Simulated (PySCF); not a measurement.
## Excited-state calculation of C3H5NOSSi

The run: excited-state calculation of C3H5NOSSi, SMILES [SiH3]Sc1ccno1. Method and program: TDDFT PBE0/def2-SVPD, vertical, gas phase, core orbitals frozen in the response (PySCF 2.14.0).

Some settings of this run were made unusual or wrong on purpose. The geometry comes from this level: GFN2-xTB.

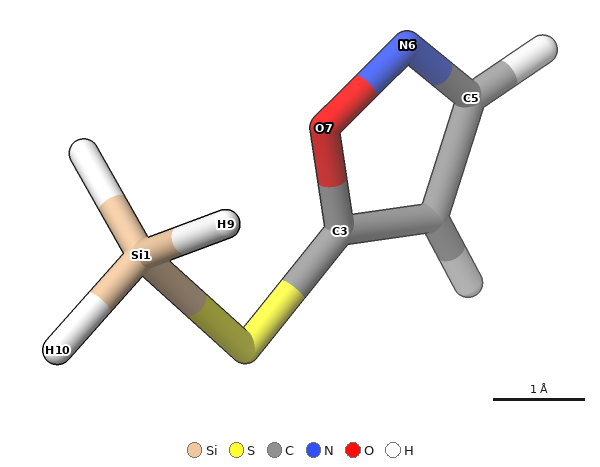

The structure as given in the input (stick view, seen at a tilt; atoms are numbered from 1 in the order of the input).

## The input
```
{"job": {"kind": "uv", "xc": "PBE0", "basis": "def2-SVPD", "nstates": 3, "ntriplets": 0, "tda": false, "scf": {"damp": 2.0, "max_cycle": 52}}, "charge": 0, "multiplicity": 1}
Si     2.387591    -0.588642    -0.121166
S      1.065123     0.643970    -1.341178
C     -0.354086     0.381224    -0.401173
C     -1.646293     0.825799    -0.515990
C     -2.288053     0.228292     0.587505
N     -1.462841    -0.498216     1.288056
O     -0.247049    -0.410265     0.678507
H      1.863917    -1.943553    -0.173054
H      2.414163     0.009243     1.203459
H      3.635286    -0.425442    -0.851464
H     -2.052568     1.469227    -1.265188
H     -3.313991     0.307677     0.885659
```

The first line tells a small driver script what to run in PySCF; the rest is the geometry in Å.

Hardware: 1 CPU thread, shared host.

Launch command:
```bash
OMP_NUM_THREADS=1 python <driver script> task.json out
```

## Log
```
damping 2.00 in the first 6 cycles
final grid: 106360 points
cycle   1  E = -933.9866498677  dE =  1.187e+00  |g| = 3.899e-01  |ddm| = 5.305e+00
cycle   2  E = -933.6533745970  dE =  3.333e-01  |g| = 1.255e+00  |ddm| = 1.346e+00
cycle   3  E = -930.7116917521  dE =  2.942e+00  |g| = 3.643e+00  |ddm| = 5.162e+00
cycle   4  E = -906.0559875138  dE =  2.466e+01  |g| = 7.940e+00  |ddm| = 7.106e+01
cycle   5  E = -683.5815207072  dE =  2.225e+02  |g| = 1.418e+01  |ddm| = 5.183e+02
cycle   6  E = -654.9623981264  dE =  2.862e+01  |g| = 1.145e+01  |ddm| = 6.060e+02
cycle   7  E = -470.6073790914  dE =  1.844e+02  |g| = 1.987e+01  |ddm| = 4.208e+02
cycle   8  E = -738.3827123579  dE = -2.678e+02  |g| = 1.352e+01  |ddm| = 2.892e+02
cycle   9  E = -887.9944530330  dE = -1.496e+02  |g| = 8.970e+00  |ddm| = 8.668e+01
cycle  10  E = -910.6953110873  dE = -2.270e+01  |g| = 7.086e+00  |ddm| = 5.362e+01
cycle  11  E = -922.7006621495  dE = -1.201e+01  |g| = 5.046e+00  |ddm| = 1.019e+02
cycle  12  E = -927.3925346198  dE = -4.692e+00  |g| = 3.706e+00  |ddm| = 8.889e+01
cycle  13  E = -933.1868007377  dE = -5.794e+00  |g| = 1.819e+00  |ddm| = 7.985e+00
cycle  14  E = -933.7028784249  dE = -5.161e-01  |g| = 9.998e-01  |ddm| = 3.165e+00
cycle  15  E = -933.9547692047  dE = -2.519e-01  |g| = 4.828e-01  |ddm| = 1.965e+00
cycle  16  E = -933.9982962727  dE = -4.353e-02  |g| = 3.174e-01  |ddm| = 7.667e-01
cycle  17  E = -934.0204072949  dE = -2.211e-02  |g| = 6.977e-02  |ddm| = 4.853e-01
cycle  18  E = -934.0214347763  dE = -1.027e-03  |g| = 2.361e-02  |ddm| = 1.597e-01
cycle  19  E = -934.0215666264  dE = -1.319e-04  |g| = 1.308e-02  |ddm| = 5.924e-02
cycle  20  E = -934.0216031639  dE = -3.654e-05  |g| = 3.017e-03  |ddm| = 2.040e-02
cycle  21  E = -934.0216055720  dE = -2.408e-06  |g| = 1.142e-03  |ddm| = 7.021e-03
cycle  22  E = -934.0216058743  dE = -3.023e-07  |g| = 3.167e-04  |ddm| = 2.369e-03
cycle  23  E = -934.0216058986  dE = -2.427e-08  |g| = 9.888e-05  |ddm| = 6.672e-04
cycle  24  E = -934.0216059008  dE = -2.230e-09  |g| = 4.630e-05  |ddm| = 2.952e-04
cycle  25  E = -934.0216059014  dE = -6.107e-10  |g| = 8.186e-06  |ddm| = 9.615e-05
converged SCF energy = -934.0216059014

Static polarisability (au): isotropic 90.955, principal 62.853 87.795 122.216

Singlet excitations
state   eV       nm        f      main configurations
  1   5.2057    238.2   0.00345   H->L+1 0.94
  2   5.4013    229.5   0.25708   H->L 0.96
  3   5.7716    214.8   0.00229   H->L+2 0.92
```

## Outcome

- outcome: converged
- total energy: −934.021606 hartree
- HOMO: −6.78 eV
- LUMO: −0.64 eV
- dipole moment: 1.30 D
- mean polarisability: 90.95 a.u.
- lowest excitation: 5.21 eV
- wall time: 32 s
- peak memory: 0.74 GiB

Some settings of this run were drawn to be unusual or wrong. It converged; results that depend on the unusual settings are not reference values.

Hardware used: one thread of Intel Xeon 6975P-C. The machine was shared with other jobs.
